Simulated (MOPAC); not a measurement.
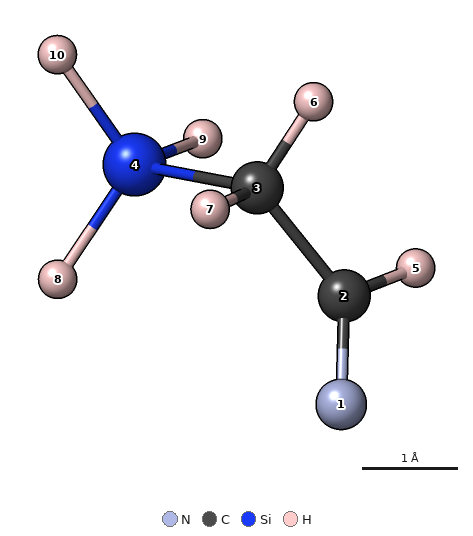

The input geometry (ball-and-stick view, seen at a tilt; atoms are numbered from 1 in the order of the input). Bond lengths as drawn: C–C 1.50 Å, C–H 1.09 to 1.10 Å, C–N 1.22 Å, C–Si 1.91 Å and H–Si 1.46 to 1.47 Å.

## Geometry relaxation of C$_{2}$H$_{6}$NSi (charge +1) (part 1 of 2)

- system: C$_{2}$H$_{6}$NSi, charge +1, multiplicity 3
- method: PM6-D3H4, ROHF, dispersion D3H4, COSMO solvent ethanol (MOPAC 23.2.5)

The run did not end well. The geometry comes from this level: GFN2-xTB.

**The input (mol.mop)**
```
PM6-D3H4 LET GNORM=0 CHARGE=1 OPEN(2,2) TRIPLET LBFGS EPS=24.9 CYCLES=60 AUX(PRECISION=6) T=10M THREADS=1
job C2H6NSi

N
C 1 r2
C 2 r3 1 a3
Si 3 r4 2 a4 1 d4
H 2 r5 1 a5 3 d5
H 3 r6 2 a6 5 d6
H 3 r7 6 a7 2 d7
H 4 r8 3 a8 7 d8
H 4 r9 8 a9 3 d9
H 4 r10 8 a10 9 d10

r2 1.220377
r3 1.502255
a3 127.559370
r4 1.913826
a4 109.727840
d4 -101.784170
r5 1.101358
a5 120.451930
d5 -178.814030
r6 1.089901
a6 108.999670
d6 -43.662320
r7 1.089276
a7 108.608350
d7 118.510760
r8 1.458730
a8 109.260840
d8 -58.183030
r9 1.465041
a9 110.737340
d9 119.019590
r10 1.463143
a10 111.618230
d10 123.105770
```

Run as:
```bash
mopac mol.mop
```

**Log**
```
MOPAC v23.2.5
PM6-D3H4 CALCULATION RESULTS

 *  PM6-D3H4   - CORRECT DISPERSION AND HYDROGEN BOND TERMS USING THE D3H4 METHOD
 *  TRIPLET    - SPIN STATE DEFINED AS A TRIPLET
 *
 *
 *
 *                 CHARGE ON SYSTEM = +1
 *
 *
 *
 *  OPEN(M,N)  - THERE ARE 2 ELECTRONS IN 2 LEVELS
 *  EPS=24.9   - USE COSMO IMPLICIT SOLVATION MODEL
 *  LET        - OVERRIDE SOME SAFETY CHECKS
 *  LBFGS      - USE THE LBFGS GEOMETRY OPTIMIZER
 *  THREADS=1  - MULTI-THREADING NOT USED
 *  CYCLES=    - DO A MAXIMUM OF 60 STEPS
 *  GNORM      - EXIT WHEN GRADIENT NORM DROPS BELOW 0.000
 *  AUX        - OUTPUT AUXILIARY INFORMATION
PM6-D3H4 LET GNORM=0 CHARGE=1 OPEN(2,2) TRIPLET LBFGS EPS=24.9 CYCLES=60 AUX(PRECISION=6) T=10M THREADS=1 SYMMETRY
 job C2H6NSi

  ATOM    CHEMICAL      BOND LENGTH      BOND ANGLE     TWIST ANGLE
 NUMBER    SYMBOL       (ANGSTROMS)      (DEGREES)       (DEGREES)
   (I)                     NA:I           NB:NA:I       NC:NB:NA:I       NA    NB    NC
     1       N          0.00000000       0.0000000       0.0000000        0     0     0
     2       C          1.22037700  *    0.0000000       0.0000000        1     0     0
     3       C          1.50225500  *  127.5593700  *    0.0000000        2     1     0
     4      Si          1.91382600  *  109.7278400  * -101.7841700  *     3     2     1
     5       H          1.10135800  *  120.4519300  * -178.8140300  *     2     1     3
     6       H          1.08990100  *  108.9996700  *  -43.6623200  *     3     2     5
     7       H          1.08927600  *  108.6083500  *  118.5107600  *     3     6     2
     8       H          1.45873000  *  109.2608400  *  -58.1830300  *     4     3     7
     9       H          1.46504100  *  110.7373400  *  119.0195900  *     4     8     3
    10       H          1.46314300  *  111.6182300  *  123.1057700  *     4     8     9

          CARTESIAN COORDINATES

    NO.       ATOM           X           Y           Z

     1         N          0.0000      0.0000      0.0000
     2         C          1.2204      0.0000      0.0000
     3         C          2.1361      1.1909      0.0000
     4        Si          2.8216      1.4787     -1.7635
     5         H          1.7786     -0.9492     -0.0197
     6         H          2.9541      1.0094      0.6970
     7         H          1.5792      2.0641      0.3374
     8         H          1.7143      1.7629     -2.6697
     9         H          3.5346      0.2683     -2.1792
    10         H          3.7503      2.6060     -1.6771

           Empirical Formula: C2 H6 N Si  =    10 atoms

      MOLECULAR POINT GROUP   :   C1

 TRIPLET STATE CALCULATION

      THERE ARE   10 DOUBLY FILLED LEVELS

      RHF CALCULATION, NO. OF DOUBLY OCCUPIED LEVELS = 10

                       NO. OF SINGLY OCCUPIED LEVELS =    2

          Geometry optimization using L-BFGS
 CYCLE:     1 TIME:   0.125 TIME LEFT: 10.00M  GRAD.:   161.255 HEAT:  243.2413
 CYCLE:     2 TIME:   0.031 TIME LEFT: 10.00M  GRAD.:   156.330 HEAT:  243.0865
 CYCLE:     3 TIME:   0.023 TIME LEFT: 10.00M  GRAD.:    69.653 HEAT:  236.8990
 CYCLE:     4 TIME:   0.055 TIME LEFT: 10.00M  GRAD.:   154.294 HEAT:  243.0609
 CYCLE:     5 TIME:   0.031 TIME LEFT: 10.00M  GRAD.:   146.076 HEAT:  241.9224
 CYCLE:     6 TIME:   0.023 TIME LEFT: 10.00M  GRAD.:    51.537 HEAT:  233.2298
 CYCLE:     7 TIME:   0.023 TIME LEFT:  9.99M  GRAD.:    39.913 HEAT:  231.9169
 CYCLE:     8 TIME:   0.023 TIME LEFT:  9.99M  GRAD.:    35.942 HEAT:  229.6660
 CYCLE:     9 TIME:   0.023 TIME LEFT:  9.99M  GRAD.:    32.924 HEAT:  228.4037
 CYCLE:    10 TIME:   0.023 TIME LEFT:  9.99M  GRAD.:    52.460 HEAT:  227.1118
 CYCLE:    11 TIME:   0.023 TIME LEFT:  9.99M  GRAD.:    25.135 HEAT:  225.5414
 CYCLE:    12 TIME:   0.023 TIME LEFT:  9.99M  GRAD.:    21.682 HEAT:  224.7259
 CYCLE:    13 TIME:   0.023 TIME LEFT:  9.99M  GRAD.:    18.192 HEAT:  224.0938
 CYCLE:    14 TIME:   0.023 TIME LEFT:  9.99M  GRAD.:    16.575 HEAT:  223.7401
 CYCLE:    15 TIME:   0.023 TIME LEFT:  9.99M  GRAD.:    34.946 HEAT:  224.8425
 CYCLE:    16 TIME:   0.031 TIME LEFT:  9.99M  GRAD.:    15.036 HEAT:  223.8840
 CYCLE:    17 TIME:   0.023 TIME LEFT:  9.99M  GRAD.:    13.110 HEAT:  223.6784
 CYCLE:    18 TIME:   0.023 TIME LEFT:  9.99M  GRAD.:    14.987 HEAT:  223.0787
 CYCLE:    19 TIME:   0.023 TIME LEFT:  9.99M  GRAD.:    10.134 HEAT:  222.4720
 CYCLE:    20 TIME:   0.023 TIME LEFT:  9.99M  GRAD.:    16.346 HEAT:  222.1865
 CYCLE:    21 TIME:   0.023 TIME LEFT:  9.99M  GRAD.:     3.941 HEAT:  221.9026
 CYCLE:    22 TIME:   0.023 TIME LEFT:  9.99M  GRAD.:     3.140 HEAT:  221.9113
 CYCLE:    23 TIME:   0.023 TIME LEFT:  9.99M  GRAD.:     3.446 HEAT:  221.9124
 CYCLE:    24 TIME:   0.023 TIME LEFT:  9.99M  GRAD.:    22.894 HEAT:  222.0099
 CYCLE:    25 TIME:   0.023 TIME LEFT:  9.99M  GRAD.:     3.709 HEAT:  221.8686
 CYCLE:    26 TIME:   0.023 TIME LEFT:  9.99M  GRAD.:     2.600 HEAT:  221.8505
 CYCLE:    27 TIME:   0.023 TIME LEFT:  9.99M  GRAD.:     2.923 HEAT:  221.8327
 CYCLE:    28 TIME:   0.016 TIME LEFT:  9.99M  GRAD.:     7.835 HEAT:  221.8185
 CYCLE:    29 TIME:   0.023 TIME LEFT:  9.99M  GRAD.:     2.007 HEAT:  221.7827
 CYCLE:    30 TIME:   0.023 TIME LEFT:  9.99M  GRAD.:     1.080 HEAT:  221.7943
 CYCLE:    31 TIME:   0.023 TIME LEFT:  9.99M  GRAD.:     0.870 HEAT:  221.8139
 CYCLE:    32 TIME:   0.023 TIME LEFT:  9.99M  GRAD.:     1.363 HEAT:  221.8439
 CYCLE:    33 TIME:   0.023 TIME LEFT:  9.98M  GRAD.:     1.315 HEAT:  221.8534
 CYCLE:    34 TIME:   0.023 TIME LEFT:  9.98M  GRAD.:     0.568 HEAT:  221.8422
 CYCLE:    35 TIME:   0.016 TIME LEFT:  9.98M  GRAD.:     0.547 HEAT:  221.8395
 CYCLE:    36 TIME:   0.031 TIME LEFT:  9.98M  GRAD.:     0.582 HEAT:  221.8429
 CYCLE:    37 TIME:   0.023 TIME LEFT:  9.98M  GRAD.:     1.115 HEAT:  221.8602
 CYCLE:    38 TIME:   0.016 TIME LEFT:  9.98M  GRAD.:     0.579 HEAT:  221.8694
 CYCLE:    39 TIME:   0.023 TIME LEFT:  9.98M  GRAD.:     0.318 HEAT:  221.8720
 CYCLE:    40 TIME:   0.023 TIME LEFT:  9.98M  GRAD.:     0.336 HEAT:  221.8832
 CYCLE:    41 TIME:   0.023 TIME LEFT:  9.98M  GRAD.:     0.289 HEAT:  221.8796
 CYCLE:    42 TIME:   0.023 TIME LEFT:  9.98M  GRAD.:     0.164 HEAT:  221.8569
 CYCLE:    43 TIME:   0.023 TIME LEFT:  9.98M  GRAD.:     0.200 HEAT:  221.8545
 CYCLE:    44 TIME:   0.023 TIME LEFT:  9.98M  GRAD.:     0.526 HEAT:  221.8550
 CYCLE:    45 TIME:   0.016 TIME LEFT:  9.98M  GRAD.:     0.307 HEAT:  221.8527
 CYCLE:    46 TIME:   0.023 TIME LEFT:  9.98M  GRAD.:     0.099 HEAT:  221.8539
 CYCLE:    47 TIME:   0.023 TIME LEFT:  9.98M  GRAD.:     0.106 HEAT:  221.8536
 CYCLE:    48 TIME:   0.016 TIME LEFT:  9.98M  GRAD.:     0.121 HEAT:  221.8548
 CYCLE:    49 TIME:   0.023 TIME LEFT:  9.98M  GRAD.:     0.093 HEAT:  221.8563
 CYCLE:    50 TIME:   0.023 TIME LEFT:  9.98M  GRAD.:     0.076 HEAT:  221.8538
 CYCLE:    51 TIME:   0.023 TIME LEFT:  9.98M  GRAD.:     0.046 HEAT:  221.8541
 CYCLE:    52 TIME:   0.016 TIME LEFT:  9.98M  GRAD.:     0.065 HEAT:  221.8538
 CYCLE:    53 TIME:   0.023 TIME LEFT:  9.98M  GRAD.:     0.098 HEAT:  221.8543
 CYCLE:    54 TIME:   0.023 TIME LEFT:  9.98M  GRAD.:     0.053 HEAT:  221.8538
 CYCLE:    55 TIME:   0.023 TIME LEFT:  9.98M  GRAD.:     0.040 HEAT:  221.8536
 CYCLE:    56 TIME:   0.023 TIME LEFT:  9.98M  GRAD.:     0.048 HEAT:  221.8496
 CYCLE:    57 TIME:   0.039 TIME LEFT:  9.98M  GRAD.:     0.079 HEAT:  221.8500
 CYCLE:    58 TIME:   0.039 TIME LEFT:  9.97M  GRAD.:     0.174 HEAT:  221.8542
 CYCLE:    59 TIME:   0.031 TIME LEFT:  9.97M  GRAD.:     0.076 HEAT:  221.8505
 CYCLE:    60 TIME:   0.031 TIME LEFT:  9.97M  GRAD.:     0.174 HEAT:  221.8506

                    NUMBER OF CYCLES EXCEEDED.  NOW GOING TO FINAL

           - THE CALCULATION IS BEING DUMPED TO DISK
             RESTART IT USING THE KEYWORD "RESTART"

          CURRENT BEST VALUE OF HEAT OF FORMATION =    221.782733
 PM6-D3H4 LET GNORM=0 CHARGE=1 OPEN(2,2) TRIPLET LBFGS EPS=24.9 CYCLES=60 AUX(PRECISION=6) T=10M THREADS=1 SYMMETRY
 job C2H6NSi

  N     0.00000000 +0    0.0000000 +0    0.0000000 +0     0     0     0
  C     1.28392911 +1    0.0000000 +0    0.0000000 +0     1     0     0
  C     1.43464070 +1  121.1415791 +1    0.0000000 +0     2     1     0
 Si     2.24636274 +1  106.3296500 +1  -81.0377080 +1     3     2     1
  H     1.12278674 +1  118.5404296 +1  177.5136056 +1     2     1     3
  H     1.11463314 +1  117.8531367 +1   -8.3002826 +1     3     2     5
  H     1.12906181 +1  118.9993814 +1  154.8058136 +1     3     6     2
  H     1.46883642 +1   97.7794813 +1  -58.4189291 +1     4     3     7
  H     1.46736193 +1  119.5712859 +1   95.4905076 +1     4     8     3
  H     1.46808992 +1  118.6750909 +1  158.7111007 +1     4     8     9

 *                    *
 * JOB ENDED NORMALLY *
 *                    *

 TOTAL JOB TIME:             1.57 SECONDS

 == MOPAC DONE ==
```

**Trajectory as extended XYZ (Å, eV, eV/Å), 60 frames, from step=0 to step=59**
```
10
Properties=species:S:1:pos:R:3 step=0 energy=10.54794
N     0.0000    0.0000    0.0000
C     1.2204    0.0000    0.0000
C     2.1361    1.1909    0.0000
Si    2.8216    1.4787   -1.7635
H     1.7786   -0.9492   -0.0197
H     2.9541    1.0094    0.6970
H     1.5792    2.0641    0.3374
H     1.7143    1.7629   -2.6697
H     3.5346    0.2683   -2.1792
H     3.7503    2.6060   -1.6771
10
Properties=species:S:1:pos:R:3 step=1 energy=10.54123
N     0.0000    0.0000    0.0000
C     1.2215    0.0000    0.0000
C     2.1370    1.1909    0.0000
Si    2.8232    1.4789   -1.7637
H     1.7798   -0.9495   -0.0199
H     2.9558    1.0095    0.6969
H     1.5798    2.0643    0.3377
H     1.7158    1.7633   -2.6700
H     3.5362    0.2686   -2.1794
H     3.7521    2.6060   -1.6770
10
Properties=species:S:1:pos:R:3 step=2 energy=10.27291
N     0.0000    0.0000    0.0000
C     1.2650    0.0000    0.0000
C     2.1629    1.1922    0.0000
Si    2.8646    1.4990   -1.7747
H     1.8247   -0.9643   -0.0221
H     3.0076    1.0212    0.7035
H     1.5871    2.0790    0.3367
H     1.7452    1.7796   -2.6831
H     3.5899    0.2949   -2.1962
H     3.7819    2.6345   -1.6784
10
Properties=species:S:1:pos:R:3 step=3 energy=10.54012
N     0.0000    0.0000    0.0000
C     1.2215    0.0000    0.0000
C     2.1370    1.1909    0.0000
Si    2.8232    1.4789   -1.7637
H     1.7798   -0.9495   -0.0199
H     2.9558    1.0095    0.6969
H     1.5798    2.0643    0.3377
H     1.7158    1.7633   -2.6700
H     3.5362    0.2686   -2.1794
H     3.7521    2.6060   -1.6770
10
Properties=species:S:1:pos:R:3 step=4 energy=10.49075
N     0.0000    0.0000    0.0000
C     1.2274    0.0000    0.0000
C     2.1380    1.1915    0.0000
Si    2.8219    1.4855   -1.7661
H     1.7854   -0.9526   -0.0180
H     2.9592    1.0140    0.7017
H     1.5758    2.0688    0.3330
H     1.7110    1.7653   -2.6730
H     3.5406    0.2759   -2.1841
H     3.7443    2.6186   -1.6790
10
Properties=species:S:1:pos:R:3 step=5 energy=10.11380
N     0.0000    0.0000    0.0000
C     1.3221    0.0000    0.0000
C     2.1033    1.1825    0.0000
Si    2.7229    1.6105   -1.8357
H     1.8658   -1.0193    0.0278
H     2.9614    1.1127    0.8078
H     1.4256    2.1338    0.1875
H     1.5628    1.7693   -2.7553
H     3.5897    0.4578   -2.2749
H     3.4814    2.8843   -1.7072
10
Properties=species:S:1:pos:R:3 step=6 energy=10.05687
N     0.0000    0.0000    0.0000
C     1.3065    0.0000    0.0000
C     2.0967    1.1973    0.0000
Si    2.7224    1.6319   -1.8290
H     1.8423   -1.0102    0.0240
H     2.9479    1.1299    0.7861
H     1.4306    2.1403    0.1893
H     1.5662    1.8004   -2.7457
H     3.5797    0.4841   -2.2659
H     3.4856    2.8946   -1.6918
10
Properties=species:S:1:pos:R:3 step=7 energy=9.95926
N     0.0000    0.0000    0.0000
C     1.2795    0.0000    0.0000
C     2.0436    1.2224    0.0000
Si    2.6586    1.7301   -1.8335
H     1.7887   -1.0047    0.0303
H     2.8827    1.2048    0.7573
H     1.3750    2.1617    0.1247
H     1.4988    1.8805   -2.7432
H     3.5431    0.6214   -2.2639
H     3.3716    3.0030   -1.6499
10
Properties=species:S:1:pos:R:3 step=8 energy=9.90452
N     0.0000    0.0000    0.0000
C     1.2789    0.0000    0.0000
C     2.0141    1.2551    0.0000
Si    2.5942    1.8617   -1.8519
H     1.7651   -1.0062    0.0470
H     2.8374    1.3036    0.7405
H     1.3411    2.1965    0.0068
H     1.4358    1.9712   -2.7530
H     3.5294    0.8073   -2.2556
H     3.2273    3.1613   -1.6022
10
Properties=species:S:1:pos:R:3 step=9 energy=9.84850
N     0.0000    0.0000    0.0000
C     1.2571    0.0000    0.0000
C     1.9739    1.2459    0.0000
Si    2.5060    1.9383   -1.8855
H     1.7506   -1.0022    0.0565
H     2.8201    1.3357    0.7247
H     1.3239    2.2056   -0.1173
H     1.3397    2.0341   -2.7734
H     3.4647    0.8750   -2.2289
H     3.1057    3.2442   -1.5819
10
Properties=species:S:1:pos:R:3 step=10 energy=9.78040
N     0.0000    0.0000    0.0000
C     1.2753    0.0000    0.0000
C     2.0143    1.2352    0.0000
Si    2.5164    1.9373   -1.9160
H     1.7920   -0.9969    0.0562
H     2.8772    1.3128    0.7083
H     1.4033    2.2133   -0.1605
H     1.3497    2.0630   -2.7873
H     3.4422    0.8244   -2.2082
H     3.1568    3.2302   -1.6007
10
Properties=species:S:1:pos:R:3 step=11 energy=9.74504
N     0.0000    0.0000    0.0000
C     1.2774    0.0000    0.0000
C     2.0520    1.2167    0.0000
Si    2.5331    1.8939   -1.9478
H     1.8246   -0.9879    0.0460
H     2.9414    1.2545    0.6857
H     1.4861    2.2207   -0.1564
H     1.3606    2.0772   -2.7970
H     3.3849    0.7022   -2.1900
H     3.2591    3.1526   -1.6522
10
Properties=species:S:1:pos:R:3 step=12 energy=9.71763
N     0.0000    0.0000    0.0000
C     1.2733    0.0000    0.0000
C     2.0749    1.2072    0.0000
Si    2.5065    1.8462   -1.9937
H     1.8394   -0.9817    0.0324
H     2.9868    1.2009    0.6495
H     1.5469    2.2323   -0.1346
H     1.3120    2.0842   -2.8049
H     3.2579    0.5781   -2.1735
H     3.3216    3.0586   -1.7524
10
Properties=species:S:1:pos:R:3 step=13 energy=9.70229
N     0.0000    0.0000    0.0000
C     1.2751    0.0000    0.0000
C     2.0752    1.2052    0.0000
Si    2.3680    1.7850   -2.0635
H     1.8335   -0.9808    0.0153
H     3.0231    1.1576    0.5926
H     1.5691    2.2255   -0.0841
H     1.1118    2.0509   -2.7697
H     3.0005    0.4460   -2.1587
H     3.2598    2.9530   -1.9500
10
Properties=species:S:1:pos:R:3 step=14 energy=9.75009
N     0.0000    0.0000    0.0000
C     1.2594    0.0000    0.0000
C     2.0504    1.2511    0.0000
Si    2.1607    1.8139   -2.1238
H     1.7930   -1.0082    0.0107
H     3.0272    1.1959    0.5352
H     1.5045    2.2807   -0.0246
H     0.8167    2.0401   -2.6705
H     2.7647    0.4601   -2.2046
H     3.0362    3.0005   -2.1087
10
Properties=species:S:1:pos:R:3 step=15 energy=9.70853
N     0.0000    0.0000    0.0000
C     1.2701    0.0000    0.0000
C     2.0489    1.2318    0.0000
Si    2.1956    1.8053   -2.1025
H     1.7997   -0.9967    0.0155
H     3.0122    1.1864    0.5510
H     1.5050    2.2417   -0.0344
H     0.8627    2.0223   -2.6757
H     2.8206    0.4654   -2.2130
H     3.0541    3.0000   -2.0610
10
Properties=species:S:1:pos:R:3 step=16 energy=9.69961
N     0.0000    0.0000    0.0000
C     1.2719    0.0000    0.0000
C     2.0418    1.2288    0.0000
Si    2.1894    1.8161   -2.1000
H     1.7947   -0.9970    0.0146
H     3.0107    1.1909    0.5420
H     1.4831    2.2264   -0.0162
H     0.8446    2.0071   -2.6498
H     2.8398    0.4995   -2.2455
H     3.0226    3.0256   -2.0442
10
Properties=species:S:1:pos:R:3 step=17 energy=9.67361
N     0.0000    0.0000    0.0000
C     1.2766    0.0000    0.0000
C     2.0332    1.2230    0.0000
Si    2.1242    1.8593   -2.1145
H     1.7855   -0.9966    0.0033
H     3.0388    1.1913    0.4658
H     1.4460    2.1911    0.0649
H     0.7201    1.9822   -2.5136
H     2.8201    0.5962   -2.3530
H     2.9128    3.0904   -2.0368
10
Properties=species:S:1:pos:R:3 step=18 energy=9.64730
N     0.0000    0.0000    0.0000
C     1.2810    0.0000    0.0000
C     2.0356    1.2184    0.0000
Si    2.1024    1.9163   -2.1181
H     1.7957   -1.0010   -0.0101
H     3.0800    1.1776    0.3799
H     1.4617    2.1779    0.1435
H     0.6609    2.0248   -2.3787
H     2.8005    0.6714   -2.4547
H     2.9014    3.1377   -2.0013
10
Properties=species:S:1:pos:R:3 step=19 energy=9.63492
N     0.0000    0.0000    0.0000
C     1.2859    0.0000    0.0000
C     2.0487    1.2139    0.0000
Si    2.1082    1.9608   -2.1196
H     1.8025   -0.9737   -0.0206
H     3.1274    1.1521    0.2832
H     1.4996    2.1983    0.2156
H     0.6570    2.0917   -2.2763
H     2.7670    0.7187   -2.5214
H     2.9420    3.1618   -1.9638
10
Properties=species:S:1:pos:R:3 step=20 energy=9.62261
N     0.0000    0.0000    0.0000
C     1.2825    0.0000    0.0000
C     2.0446    1.2174    0.0000
Si    2.1007    1.9634   -2.1203
H     1.8112   -0.9912   -0.0196
H     3.1204    1.1585    0.2843
H     1.5011    2.1912    0.2000
H     0.6486    2.0959   -2.2890
H     2.7676    0.7140   -2.5074
H     2.9320    3.1650   -1.9656
10
Properties=species:S:1:pos:R:3 step=21 energy=9.62299
N     0.0000    0.0000    0.0000
C     1.2816    0.0000    0.0000
C     2.0422    1.2194    0.0000
Si    2.0904    1.9611   -2.1236
H     1.8124   -0.9921   -0.0184
H     3.1204    1.1601    0.2759
H     1.5008    2.1923    0.1978
H     0.6382    2.0964   -2.2953
H     2.7558    0.7052   -2.4972
H     2.9190    3.1646   -1.9736
10
Properties=species:S:1:pos:R:3 step=22 energy=9.62303
N     0.0000    0.0000    0.0000
C     1.2817    0.0000    0.0000
C     2.0360    1.2241    0.0000
Si    2.0724    1.9586   -2.1303
H     1.8169   -0.9918   -0.0118
H     3.1209    1.1650    0.2444
H     1.4956    2.1942    0.2059
H     0.6197    2.0954   -2.3053
H     2.7346    0.6964   -2.4898
H     2.8885    3.1699   -1.9818
```
